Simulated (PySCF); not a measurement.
# NMR shielding calculation of C$_{4}$H$_{9}$PSi$_{2}$

The run: NMR shielding calculation of C$_{4}$H$_{9}$PSi$_{2}$. Method and program: GIAO revPBE/pcSseg-1 NMR shielding, non-relativistic, gas phase (PySCF 2.14.0).

The geometry comes from this level: GFN2-xTB. Figures and captions count atoms from 1; the log counts them from 0 in places.

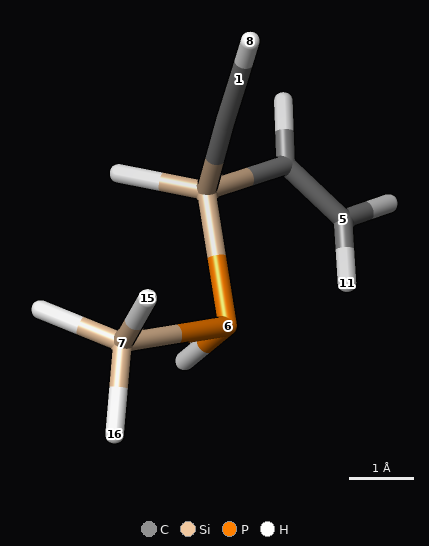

The structure as given in the input (stick view, seen at a tilt; atoms are numbered from 1 in the order of the input). Bond lengths as drawn: C–C 1.20 to 1.32 Å, C–H 1.05 to 1.08 Å, C–Si 1.85 to 1.89 Å, H–P 1.38 Å, H–Si 1.46 to 1.48 Å and P–Si 2.23 to 2.25 Å.

**Input**
```
{"job": {"kind": "nmr", "xc": "revPBE", "basis": "pcSseg-1", "pop": false}, "charge": 0, "multiplicity": 1}
C     -0.167381     3.030128    -0.683700
C     -0.222820     1.939814    -0.179759
Si    -0.304981     0.235749     0.546049
C     -2.109129    -0.265692     0.789611
C     -2.681100    -1.279602     0.161775
P      0.620766    -1.171240    -0.944672
Si     2.734508    -0.469665    -0.946263
H     -0.119823     3.987891    -1.117796
H      0.396002     0.281179     1.844754
H     -2.692909     0.325869     1.483739
H     -2.124390    -1.884281    -0.540193
H     -3.714777    -1.554583     0.308333
H      0.818682    -2.189275    -0.030534
H      3.270397    -0.222060     0.395832
H      2.766593     0.766481    -1.723320
H      3.522765    -1.521769    -1.588756
```

The first line tells a small driver script what to run in PySCF; the rest is the geometry in Å.

Machine: 1 CPU thread, shared host.

Run as:
```bash
OMP_NUM_THREADS=1 python <driver script> task.json out
```

**What the program printed**
```
coarse grid: 14800 points
cycle   1  E = -1077.6769716003  dE =  4.214e-01  |g| = 5.820e-01  |ddm| = 3.819e+00
cycle   2  E = -1077.5843236295  dE =  9.265e-02  |g| = 8.121e-01  |ddm| = 1.490e+00
cycle   3  E = -1077.7615114959  dE = -1.772e-01  |g| = 1.813e-01  |ddm| = 1.001e+00
cycle   4  E = -1077.7675632417  dE = -6.052e-03  |g| = 1.003e-01  |ddm| = 1.881e-01
cycle   5  E = -1077.7702294464  dE = -2.666e-03  |g| = 1.737e-02  |ddm| = 9.746e-02
cycle   6  E = -1077.7703156249  dE = -8.618e-05  |g| = 6.236e-03  |ddm| = 2.747e-02
cycle   7  E = -1077.7703228463  dE = -7.221e-06  |g| = 3.649e-03  |ddm| = 8.160e-03
cycle   8  E = -1077.7703264176  dE = -3.571e-06  |g| = 8.478e-04  |ddm| = 3.652e-03
final grid: 128960 points
cycle   9  E = -1077.8247301804  dE = -3.705e-05  |g| = 9.910e-03  |ddm| = 4.243e-02
cycle  10  E = -1077.8246950997  dE =  3.508e-05  |g| = 1.436e-02  |ddm| = 2.950e-02
cycle  11  E = -1077.8247544009  dE = -5.930e-05  |g| = 3.105e-03  |ddm| = 1.957e-02
cycle  12  E = -1077.8247567380  dE = -2.337e-06  |g| = 1.094e-03  |ddm| = 3.156e-03
cycle  13  E = -1077.8247570397  dE = -3.017e-07  |g| = 2.574e-04  |ddm| = 1.016e-03
cycle  14  E = -1077.8247570525  dE = -1.275e-08  |g| = 1.449e-04  |ddm| = 3.068e-04
cycle  15  E = -1077.8247570581  dE = -5.633e-09  |g| = 2.510e-05  |ddm| = 1.383e-04
cycle  16  E = -1077.8247570583  dE = -1.739e-10  |g| = 6.091e-06  |ddm| = 4.089e-05
```

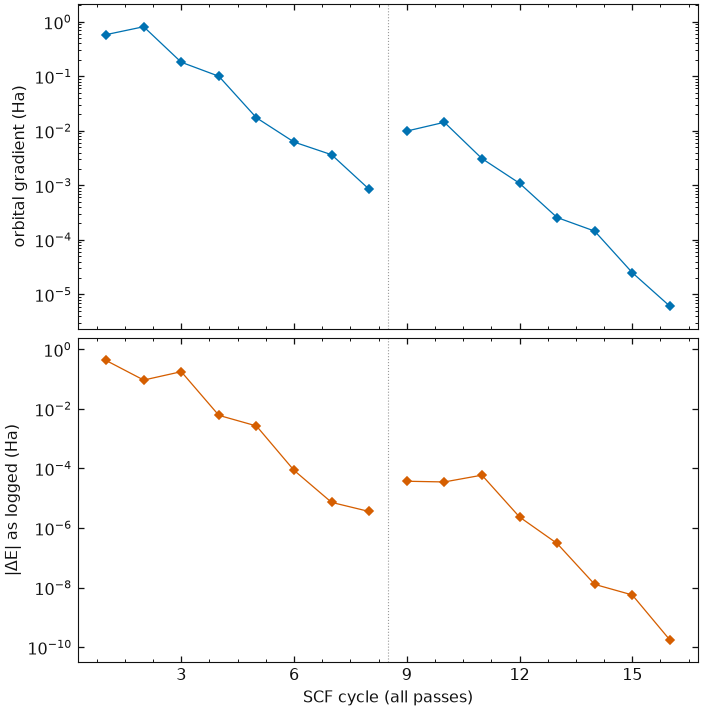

Convergence of the self-consistent field: orbital gradient and size of the energy change against the SCF cycle. The dotted line marks the change from a coarse to the final integration grid. The first 8 cycles use a coarse grid, the final grid takes over at cycle 9, and the field converges after 16 cycles in all.

```
converged SCF energy = -1077.8247570583

GIAO shielding tensors (ppm)
atom      isotropic    diamagn.    paramagn.     s11        s22        s33       span
  0 C       81.638     258.589    -176.951      0.195      5.470    239.249    239.054
  1 C       99.405     261.076    -161.671      5.430      6.790    285.995    280.565
  2 Si     384.758     883.266    -498.508    328.962    391.040    434.272    105.310
  3 C       46.597     260.361    -213.764    -59.930     32.311    167.409    227.339
  4 C       42.352     253.186    -210.834    -73.840     37.323    163.572    237.412
  5 P      630.494     970.787    -340.292    566.570    597.383    727.530    160.960
  6 Si     422.205     880.426    -458.221    391.637    419.522    455.456     63.819
  7 H       29.707      34.291      -4.584     24.563     25.081     39.476     14.912
  8 H       26.396      29.974      -3.578     23.391     24.404     31.393      8.001
  9 H       25.227      29.644      -4.417     23.552     24.632     27.497      3.945
 10 H       25.360      32.552      -7.192     22.391     23.133     30.557      8.166
 11 H       25.213      27.596      -2.383     22.862     24.689     28.088      5.226
 12 H       31.438      32.248      -0.810     25.304     28.283     40.727     15.423
 13 H       27.328      29.011      -1.683     23.477     25.508     32.998      9.521
 14 H       27.564      29.589      -2.025     23.933     26.154     32.604      8.671
 15 H       27.490      28.681      -1.190     23.617     25.163     33.690     10.073
```

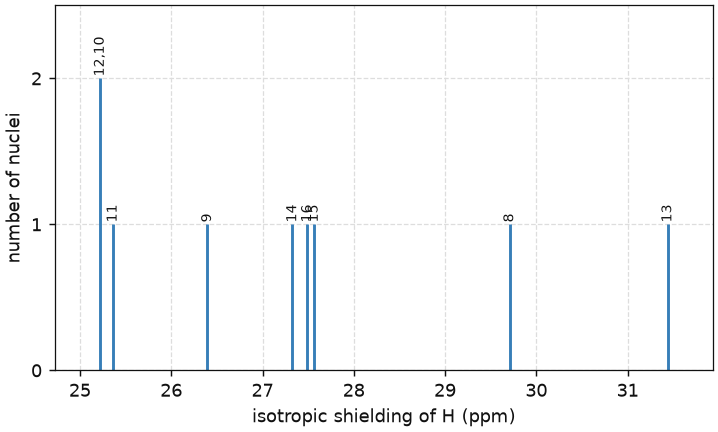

Isotropic shieldings of the hydrogen nuclei in this fixed geometry, labelled by atom number; shielding grows to the right, so chemical shift grows to the left. The least shielded is H12 (25.2 ppm), the most shielded H13 (31.4 ppm).

**Summary**

```json
{"quantity": "outcome", "value": "converged"}
{"quantity": "total energy", "value": "−1077.824757 hartree"}
{"quantity": "HOMO", "value": "−6.18 eV"}
{"quantity": "LUMO", "value": "−1.50 eV"}
{"quantity": "dipole moment", "value": "0.61 D"}
{"quantity": "isotropic shielding, C", "value": "42.4 to 99.4 ppm"}
{"quantity": "isotropic shielding, Si", "value": "384.8 to 422.2 ppm"}
{"quantity": "isotropic shielding, P", "value": "630.5 ppm"}
{"quantity": "isotropic shielding, H", "value": "25.2 to 31.4 ppm"}
{"quantity": "wall time", "value": "41 s"}
{"quantity": "peak memory", "value": "0.7 GiB"}
```

Hardware: one thread of Arm Neoverse V1. The machine was shared with other jobs.
